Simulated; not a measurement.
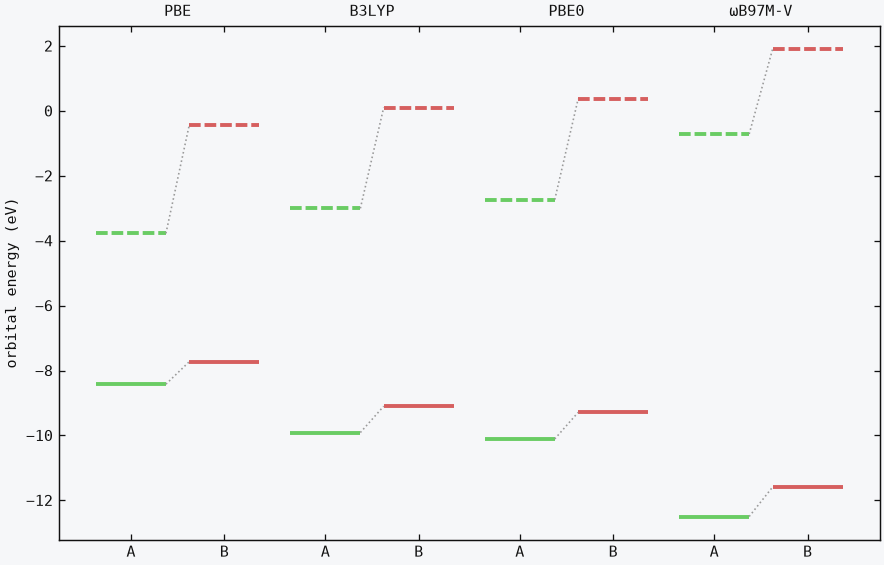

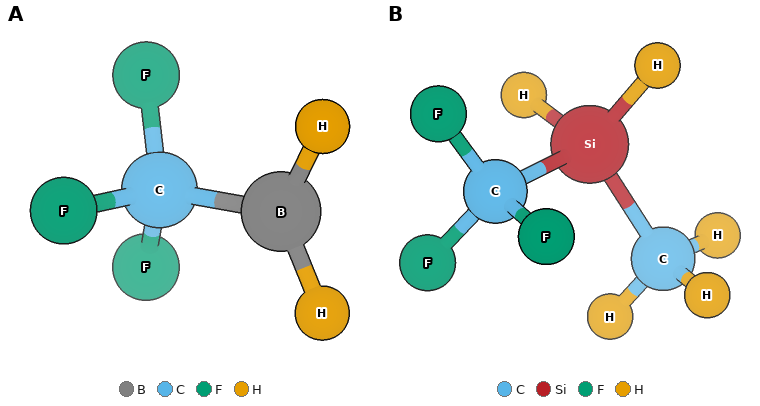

One change: A, CH₂BF₃ (SMILES BC(F)(F)F), becomes B, C₂H₅F₃Si (SMILES C[SiH2]C(F)(F)F). BH₂ on C is replaced by CH₅Si (bound through Si). HOMO (solid) and LUMO (dashed) computed in def2-TZVPP at PBE0-D4/def2-TZVP geometries, both minima by their frequencies, gas phase. Empty levels above zero depend strongly on the basis.

Q: What does the change do to HOMO and LUMO?

A: PBE: the HOMO rises by 0.69 eV, the LUMO rises by 3.34 eV, and the separation goes from 4.65 to 7.29 eV. B3LYP: the HOMO rises by 0.81 eV, the LUMO rises by 3.11 eV, and the separation goes from 6.91 to 9.20 eV. PBE0: the HOMO rises by 0.82 eV, the LUMO rises by 3.10 eV, and the separation goes from 7.37 to 9.66 eV. ωB97M-V: the HOMO rises by 0.91 eV, the LUMO rises by 2.60 eV, and the separation goes from 11.79 to 13.49 eV.

Q: Do the functionals agree on the effect?

A: They agree on the direction for both levels; the HOMO shift lies between 0.69 and 0.91 eV and the LUMO shift between 2.60 and 3.34 eV, while the separations themselves differ by up to 7.1 eV between functionals.
